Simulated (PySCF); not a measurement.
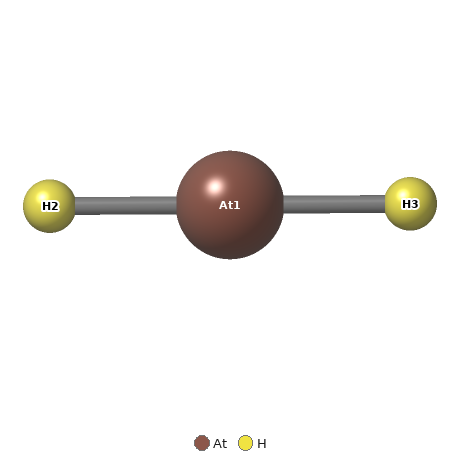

Rigid scan of AtH₂⁻, singlet, from a minimum of the shape that electron-pair counting expects: all bonds to atom 1 scaled (atom 1 is the central atom). PBE0/def2-TZVPD (ECP), PySCF 2.14.0, restricted determinant, no spin-orbit coupling; energies counted from the minimum. Splines pass through the computed points, which are marked.

What does it cost to go to either end of the scan?

Answer. 59.2 kJ/mol at 0.88 and 160.6 kJ/mol at 1.35.

What values does the calculation give?

Answer. In kJ/mol:
```tsv
scale of the bond length	PBE0
0.88	59.2
0.92	23.6
0.96	5.3
1.00	0.0
1.04	4.3
1.08	15.6
1.14	41.5
1.22	84.9
1.35	160.6
```

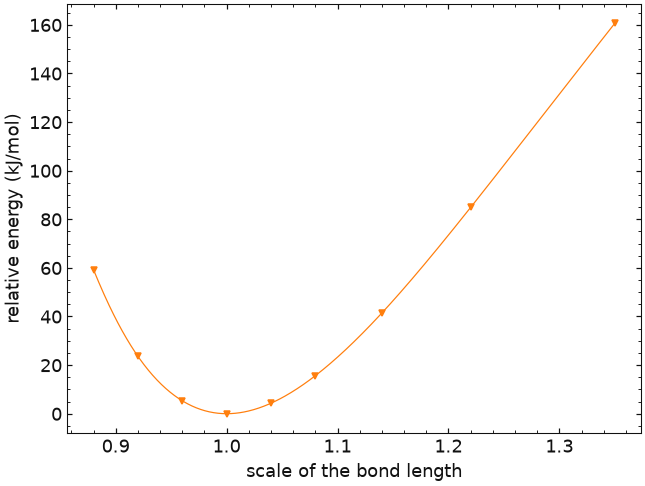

Known limits of this run: spin-orbit coupling is left out, and with At it can shift these values.

One of the runs behind this, made with PySCF (3 atoms in its input), needed 4.4 s of wall time on 4 threads (processor not recorded).
